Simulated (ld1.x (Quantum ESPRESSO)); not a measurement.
# Pseudopotential generation for calcium: PAW, PBE

Aim: build the potential from the settings below, then test how well it stands in for the atom: other configurations, scattering, ghost states and the plane-wave cutoff that it needs.

The numbers are computed with ld1.x (Quantum ESPRESSO) 7.5 (PBE, scalar-relativistic, spin-unpolarised reference atom).

### 1 Starting point

Typed settings, in words:

```
element                 : calcium (Ca, Z = 20)
type                    : PAW
frozen core             : [Ne]
valence charge          : 10
reference configuration : 3s2 3p6 3d0 4s0 4p0 (charge +2)
partial waves           : 3s (bound): rcut 1.50, rcutus 1.75 bohr; 4s (bound, empty): rcut 1.50, rcutus 1.75 bohr; 3p (bound): rcut 1.65, rcutus 2.05 bohr; 4p (bound, empty): rcut 1.65, rcutus 2.05 bohr; 3d (bound, empty): rcut 1.50, rcutus 1.85 bohr; 3d channel at -0.85 Ry: rcut 1.50, rcutus 1.85 bohr
local potential         : all-electron potential smoothed inside 1.70 bohr (lloc = -1)
core correction         : Bessel-smoothed model core inside 0.95 bohr
augmentation charge     : BESSEL, radius 1.25 bohr
```

An earlier all-electron run gives the scale for the radii.

All-electron outer shells of the reference configuration (PBE, scalar-relativistic, ld1.x):

```csv
shell,level (eV),outermost node (bohr),outermost maximum (bohr)
2p,-350.20,–,0.25
3s,-62.24,0.45,0.99
3p,-43.06,0.42,1.04
3d,-15.93,–,1.21
4s,-14.54,1.40,2.87
4p,-10.66,1.56,3.33
4f,-3.61,–,6.97
```

### 2 Generation

File Ca.in:

```
 &input
   title='Ca', zed=20., rel=1, dft='PBE', iswitch=3,
   config='[Ar] 3d0 4s0 4p0',
   nld=3, rlderiv=2.25, eminld=-7.0, emaxld=5.0, deld=0.02
 /
 &inputp
   pseudotype=3, lpaw=.true., tm=.true., lloc=-1, rcloc=1.70,
   nlcc=.true., new_core_ps=.true., rcore=0.95,
   which_augfun='BESSEL', rmatch_augfun=1.25,
   file_pseudopw='Ca.UPF', file_wfcaegen='ae.wfc', file_wfcncgen='nc.wfc', file_beta='beta', file_chi='chi', file_wfcusgen='us.wfc'
 /
6
3S  1  0   2.00   0.00  1.50  1.75  0.0
4S  2  0   0.00   0.00  1.50  1.75  0.0
3P  2  1   6.00   0.00  1.65  2.05  0.0
4P  3  1   0.00   0.00  1.65  2.05  0.0
3D  3  2   0.00   0.00  1.50  1.85  0.0
3D  3  2   0.00  -0.85  1.50  1.85  0.0
 &test
   configts(1)='3s2 3p6 3d0 4s0 4p0'
 /
```

On the command line:

```
$ ld1.x < Ca.in > Ca.out
```

What the program wrote to Ca.out (without the banner and most projector matrices):

```text
     Program LD1 v.7.5
     --------------------------- All-electron run ----------------------------

     Ca
     scalar relativistic calculation

     atomic number is 20.00
     dft =PBE   lsd =0 sic =0 latt =0  beta=0.20 tr2=1.0E-14
     Exchange-correlation= PBE
                           (   1   4   3   4   0   0   0)
     mesh =1169 r(mesh) =  99.90979 a.u. xmin = -7.00 dx = 0.01250
     1 Ry =  13.60569312 eV, c = 137.03599908

     n l     nl                  e(Ry)          e(Ha)          e(eV)
     1 0     1S 1( 2.00)      -291.4196      -145.7098     -3964.9659
     2 0     2S 1( 2.00)       -31.5918       -15.7959      -429.8285
     2 1     2P 1( 6.00)       -25.7395       -12.8698      -350.2042
     3 0     3S 1( 2.00)        -4.5743        -2.2871       -62.2359
     3 1     3P 1( 6.00)        -3.1648        -1.5824       -43.0597
     3 2     3D 1( 0.00)        -1.1711        -0.5856       -15.9339
     4 0     4S 1( 0.00)        -1.0686        -0.5343       -14.5396
     4 1     4P 1( 0.00)        -0.7838        -0.3919       -10.6646

     final scf error:  1.6E-15 reached in  19 iterations

     Etot =   -1359.319767 Ry,    -679.659883 Ha,  -18494.487606 eV

     Ekin =    1368.607688 Ry,     684.303844 Ha,   18620.856211 eV
     Encl =   -3208.298606 Ry,   -1604.149303 Ha,  -43651.126276 eV
     Eh   =     551.701356 Ry,     275.850678 Ha,    7506.279351 eV
     Exc  =     -71.330206 Ry,     -35.665103 Ha,    -970.496891 eV

     normalization and overlap integrals

     s(1S/1S) =  1.000000  <r> =   0.0768  <r2> =    0.0079  r(max) =   0.0500
     s(2S/2S) =  1.000000  <r> =   0.3643  <r2> =    0.1572  r(max) =   0.2987
     s(2P/2P) =  1.000000  <r> =   0.3277  <r2> =    0.1329  r(max) =   0.2477
     s(3S/3S) =  1.000000  <r> =   1.1515  <r2> =    1.5283  r(max) =   0.9918
     s(3P/3P) =  1.000000  <r> =   1.2579  <r2> =    1.8596  r(max) =   1.0427
     s(3D/3D) =  1.000000  <r> =   1.7407  <r2> =    3.8176  r(max) =   1.2114
     s(4S/4S) =  1.000000  <r> =   3.2081  <r2> =   11.6051  r(max) =   2.8699
     s(4P/4P) =  1.000000  <r> =   3.7650  <r2> =   16.0851  r(max) =   3.3343

     ------------------------ End of All-electron run ------------------------

     --------------------- Generating PAW atomic setup --------------------

      Generating local potential from pseudized AE potential:
      Matching radius rcloc =   1.7000

      Local pseudo, rcloc= 1.698 Estimated cut-off energy=     8.14 Ry

      Computing core charge for nlcc:

       r > 0.96 : true rho core
      Core charge pseudized with two Bessel functions
      Integrated core pseudo-charge :   1.23
      Wfc-us  3S rcutus= 1.741  Estimated cut-off energy=    17.47 Ry
      Wfc-us  4S rcutus= 1.741  Estimated cut-off energy=    35.12 Ry
      Wfc-us  3P rcutus= 2.074  Estimated cut-off energy=    19.62 Ry
      Wfc-us  4P rcutus= 2.074  Estimated cut-off energy=    37.18 Ry
      Wfc-us  3D rcutus= 1.830  Estimated cut-off energy=    33.99 Ry
      Wfc-us  3D rcutus= 1.830  Estimated cut-off energy=    35.37 Ry

     Required augmentation: BESSEL   radius:    1.250000
     Suggested rho cutoff for augmentation:  62.77 Ry

     Estimated PAW energy = -132.050849 Ryd

     The PAW screened D coefficients
     4.01000     2.06310     0.00000     0.00000     0.00000     0.00000
     2.06310     0.91707     0.00000     0.00000     0.00000     0.00000
     0.00000     0.00000    -1.11585     0.40033     0.00000     0.00000
     0.00000     0.00000     0.40033     0.04959     0.00000     0.00000
     0.00000     0.00000     0.00000     0.00000    -0.77787    -0.50730
     0.00000     0.00000     0.00000     0.00000    -0.50730    -0.32897

     The PAW descreened D coefficients (US)
     0.24532    -0.20890     0.00000     0.00000     0.00000     0.00000
    -0.20890    -0.34665     0.00000     0.00000     0.00000     0.00000
     0.00000     0.00000     2.13559    -0.91645     0.00000     0.00000
     0.00000     0.00000    -0.91645    -1.99396     0.00000     0.00000
     0.00000     0.00000     0.00000     0.00000     1.24560     0.89312
     0.00000     0.00000     0.00000     0.00000     0.89312     0.63887

     ------------------- End of pseudopotential generation -------------------

     [... the all-electron block is printed once more ...]


     Computing logarithmic derivative in   2.24912
     Computing logarithmic derivative in   2.24912
     Computing the partial wave expansion
     R is outside the sphere for l=    0 j= 0.00
     R is outside the sphere for l=    0 j= 0.00
     R is outside the sphere for l=    1 j= 0.00
     R is outside the sphere for l=    1 j= 0.00
     R is outside the sphere for l=    2 j= 0.00
     R is outside the sphere for l=    2 j= 0.00

     ---------------------- Testing the pseudopotential ----------------------

     Ca
     scalar relativistic calculation

     atomic number is 20.00   valence charge is 10.00
     dft = SLA  PW   PBX  PBC   lsd =0 sic =0 latt =0  beta=0.20 tr2=1.0E-14
     mesh =1169 r(mesh) =  99.90979 xmin = -7.00 dx = 0.01250

     n l     nl             e AE (Ry)        e PS (Ry)    De AE-PS (Ry)
     1 0     3S   1( 2.00)       -4.57425       -4.57425        0.00000
     2 1     3P   1( 6.00)       -3.16483       -3.16483       -0.00000
     3 2     3D   1( 0.00)       -1.17112       -1.17112        0.00000
     2 0     4S   1( 0.00)       -1.06864       -1.06864       -0.00000
     3 1     4P   1( 0.00)       -0.78384       -0.78383       -0.00000

     eps = 2.2E-15  iter =  6

     Etot =   -1359.319767 Ry,    -679.659883 Ha,  -18494.487606 eV
     Etotps =  -132.050845 Ry,     -66.025422 Ha,   -1796.643271 eV

     Ekin =      87.940756 Ry,      43.970378 Ha,    1196.494946 eV
     Encl =    -195.625301 Ry,     -97.812651 Ha,   -2661.617814 eV
     Ehrt =      46.963892 Ry,      23.481946 Ha,     638.976300 eV
     Ecxc =     -71.330192 Ry,     -35.665096 Ha,    -970.496703 eV
     (Ecc =      -1.901625 Ry,      -0.950812 Ha,     -25.872923 eV)

     ---------------------- End of pseudopotential test ----------------------
```

Wall time 0.75 s (1 thread of Neoverse-V2, shared host). This counts the later configuration tests of the new file too.

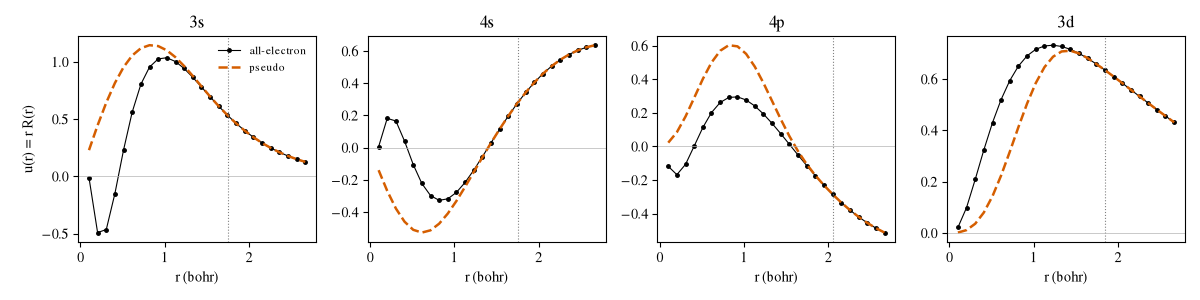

All-electron and pseudo partial waves (3s, 4s, 4p, 3d), with the matching radii dotted. The curves join 26 sampled radii, too few to resolve the innermost nodes.

### 3 Configuration tests

File Ca.test.in:

```
 &input
   title='Ca', zed=20., rel=1, dft='PBE', iswitch=2,
   config='[Ar] 3d0 4s0 4p0'
 /
 &test
   file_pseudo='Ca.UPF', nconf=8,
   configts(1)='3s2 3p6 3d0 4s0 4p0',
   configts(2)='3s2 3p6 3d0 4s2 4p0',
   configts(3)='3s2 3p6 3d0 4s1 4p0',
   configts(4)='3s2 3p6 3d0 4s1.5 4p0',
   configts(5)='3s2 3p6 3d0 4s0 4p1',
   configts(6)='3s2 3p6 3d1 4s0 4p0',
   configts(7)='3s1 3p6 3d0 4s2 4p0',
   configts(8)='3s2 3p6 3d0.5 4s1.5 4p0'
 /
```

On the command line:

```
$ ld1.x < Ca.test.in > Ca.test.out
```

Ca.test.out, the pseudopotential blocks:

```text
     ---------------------- Testing the pseudopotential ----------------------

     Ca
     scalar relativistic calculation

     atomic number is 20.00   valence charge is 10.00
     dft =SLA  PW   PBX  PBC   lsd =0 sic =0 latt =0  beta=0.20 tr2=1.0E-14
     mesh =1169 r(mesh) =  99.90979 xmin = -7.00 dx = 0.01250

     n l     nl             e AE (Ry)        e PS (Ry)    De AE-PS (Ry)
     1 0     3S   1( 2.00)       -4.57425       -4.57425        0.00000
     2 1     3P   1( 6.00)       -3.16483       -3.16483       -0.00000
     3 2     3D   1( 0.00)       -1.17112       -1.17112        0.00000
     2 0     4S   1( 0.00)       -1.06864       -1.06864       -0.00000
     3 1     4P   1( 0.00)       -0.78384       -0.78383       -0.00000

     eps = 2.2E-15  iter =  6

     Etot =   -1359.319767 Ry,    -679.659883 Ha,  -18494.487606 eV
     Etotps =  -132.050845 Ry,     -66.025422 Ha,   -1796.643271 eV

     Ekin =      87.940756 Ry,      43.970378 Ha,    1196.494934 eV
     Encl =    -195.625300 Ry,     -97.812650 Ha,   -2661.617803 eV
     Ehrt =      46.963892 Ry,      23.481946 Ha,     638.976300 eV
     Ecxc =     -71.330192 Ry,     -35.665096 Ha,    -970.496703 eV
     (Ecc =      -1.901625 Ry,      -0.950812 Ha,     -25.872923 eV)

     ---------------------- End of pseudopotential test ----------------------
```

7 tests gave no usable energy difference (3s2 3p6 3d0 4s2 4p0; 3s2 3p6 3d0 4s1 4p0; 3s2 3p6 3d0 4s1.5 4p0; 3s2 3p6 3d0 4s0 4p1; others); the test run stopped with "negative norm?".

### 4 Does it scatter like the atom?

Taken from the files of the generation run. The phase is arctan(r·u′/u) with u = r·R, unwrapped, with energies in Ry. A pole is an energy at which the radial function vanishes at the test radius. The pseudo phase is shifted by a multiple of π to meet the all-electron one at the reference energy. Levels narrower than the energy grid can be missing from the poles. Left out: s, p, where the overlap operator is not positive , so their phases aren't trusted. The last column is the largest difference on the grid between −1 and +1 Ry.

| channel | radius (bohr) | reference (Ry) | poles AE | poles PS | window around the reference with phases within 0.05 rad (Ry) | largest difference near zero (rad) |
| --- | --- | --- | --- | --- | --- | --- |
| d | 2.25 | -1.17 | -0.44 | -0.44 | below 1.8 | 0.003 |

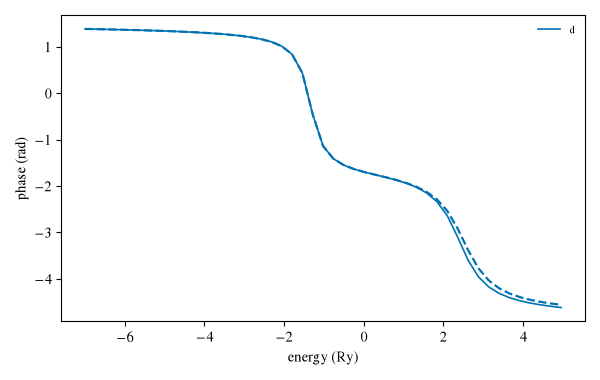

All-electron (solid) and pseudo (dashed) phases against energy.

### 5 Plane-wave convergence, by spherical Bessel functions

This step uses the generator's waves and projectors in a separate script. Basis: spherical Bessel functions vanishing at 20 bohr, q² up to the cutoff; potential fixed at the reference.

No cutoffs are read. The overlap operator is not positive in s, p (lowest eigenvalue -13.155), so the test is not defined there. The ghost test is not conclusive.

### 6 What came out

| quantity | value |
| --- | --- |
| cutoffs | not determined |
| bound ghosts | not determined |
| configuration tests | no usable energy difference |
| largest phase difference near zero energy, channels read | 0.003 rad |
| lowest eigenvalue of the overlap (Bessel basis) | -13.155 (p) |

**Reading.** The overlap operator is not positive definite in s, p, so a plane-wave run would break down once the basis is large enough. The test run broke off, so later configurations gave nothing; no test gave an energy difference. No cutoffs are read. Ghosts could not be judged. Near zero energy the phases of the channels with partial waves that could be evaluated agree within 0.003 rad.
